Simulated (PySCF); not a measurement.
# NMR shielding calculation, with input and output: C2H7FOSi2

- system: C2H7FOSi2
- method: GIAO KT2/pcSseg-1 NMR shielding, non-relativistic, gas phase (PySCF 2.14.0)

Some settings of this run were made unusual or wrong on purpose. The geometry comes from this level: GFN2-xTB. Figures and captions count atoms from 1; the log counts them from 0 in places.

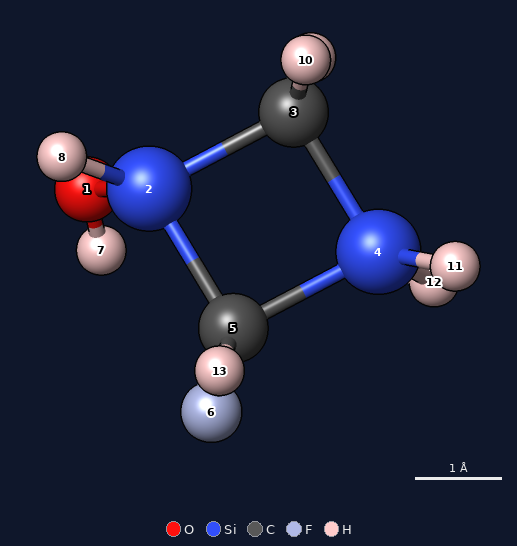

**Figure 1.** The structure as given in the input (ball-and-stick view, seen at a tilt; atoms are numbered from 1 in the order of the input).

Input file
```
{"job": {"kind": "nmr", "xc": "KT2", "basis": "pcSseg-1", "pop": true, "scf": {"aux": "sto-3g", "max_cycle": 69}}, "charge": 0, "multiplicity": 1}
O     -2.210937    -0.601697    -0.606946
Si    -1.176583     0.432987     0.094976
C      0.299109     0.971197    -1.008034
Si     1.550793    -0.153464    -0.086535
C      0.125450    -0.510950     1.175506
F     -0.176727    -1.870749     1.343492
H     -2.070998    -1.542760    -0.525169
H     -1.997229     1.454464     0.727038
H      0.180804     0.761931    -2.068010
H      0.536064     2.029064    -0.932737
H      2.710749     0.520869     0.496936
H      1.941749    -1.359185    -0.814200
H      0.283367    -0.131221     2.185956
```

The first line tells a small driver script what to run in PySCF; the rest is the geometry in Å.

Command:
```bash
OMP_NUM_THREADS=1 python <driver script> task.json out
```

Log
```
final grid: 106688 points
cycle   1  E = -849.5596878689  dE = -2.365e-03  |g| = 7.485e-01  |ddm| = 3.617e+00
cycle   2  E = -849.3887395341  dE =  1.709e-01  |g| = 1.170e+00  |ddm| = 1.626e+00
cycle   3  E = -849.6779626895  dE = -2.892e-01  |g| = 1.378e-01  |ddm| = 1.239e+00
cycle   4  E = -849.6814720289  dE = -3.509e-03  |g| = 7.882e-02  |ddm| = 2.145e-01
cycle   5  E = -849.6832343968  dE = -1.762e-03  |g| = 1.086e-02  |ddm| = 8.814e-02
cycle   6  E = -849.6832652193  dE = -3.082e-05  |g| = 3.280e-03  |ddm| = 1.494e-02
cycle   7  E = -849.6832676025  dE = -2.383e-06  |g| = 1.540e-03  |ddm| = 4.856e-03
cycle   8  E = -849.6832681211  dE = -5.186e-07  |g| = 3.264e-04  |ddm| = 1.357e-03
cycle   9  E = -849.6832681414  dE = -2.028e-08  |g| = 1.055e-04  |ddm| = 3.522e-04
cycle  10  E = -849.6832681439  dE = -2.447e-09  |g| = 2.665e-05  |ddm| = 1.285e-04
cycle  11  E = -849.6832681441  dE = -1.955e-10  |g| = 9.270e-06  |ddm| = 4.262e-05
converged SCF energy = -849.6832681441

GIAO shielding tensors (ppm)
atom      isotropic    diamagn.    paramagn.     s11        s22        s33       span
  0 O      281.676     378.765     -97.089    253.005    275.931    316.092     63.087
  1 Si     437.102     882.865    -445.764    396.836    453.155    461.314     64.478
  2 C      180.938     261.566     -80.628    172.322    181.893    188.600     16.278
  3 Si     460.599     881.048    -420.449    441.684    456.314    483.800     42.115
  4 C      136.519     261.733    -125.214    101.118    132.192    176.246     75.128
  5 F      396.460     473.623     -77.163    362.743    384.182    442.456     79.713
  6 H       37.225      38.892      -1.667     30.043     35.419     46.215     16.172
  7 H       30.183      31.737      -1.554     26.420     27.471     36.658     10.238
  8 H       35.660      38.312      -2.652     32.306     33.021     41.654      9.348
  9 H       36.088      38.326      -2.237     32.839     33.506     41.920      9.081
 10 H       31.065      32.707      -1.643     27.469     28.432     37.293      9.823
 11 H       31.635      34.102      -2.468     28.565     29.157     37.182      8.617
 12 H       32.344      39.225      -6.881     29.901     31.261     35.869      5.968
```

What the run reported

```tsv
quantity	value
outcome	converged
total energy	−849.683268 hartree
HOMO	−6.29 eV
LUMO	−0.21 eV
dipole moment	1.76 D
isotropic shielding, O	281.7 ppm
isotropic shielding, Si	437.1 to 460.6 ppm
isotropic shielding, C	136.5 to 180.9 ppm
isotropic shielding, F	396.5 ppm
isotropic shielding, H	30.2 to 37.2 ppm
hardware	1 CPU thread, shared host
wall time	13 s
peak memory	0.47 GiB
```

Some settings of this run were drawn to be unusual or wrong. It converged; results that depend on the unusual settings are not reference values.

Hardware: one thread of Arm Neoverse V1. The machine was shared with other jobs.
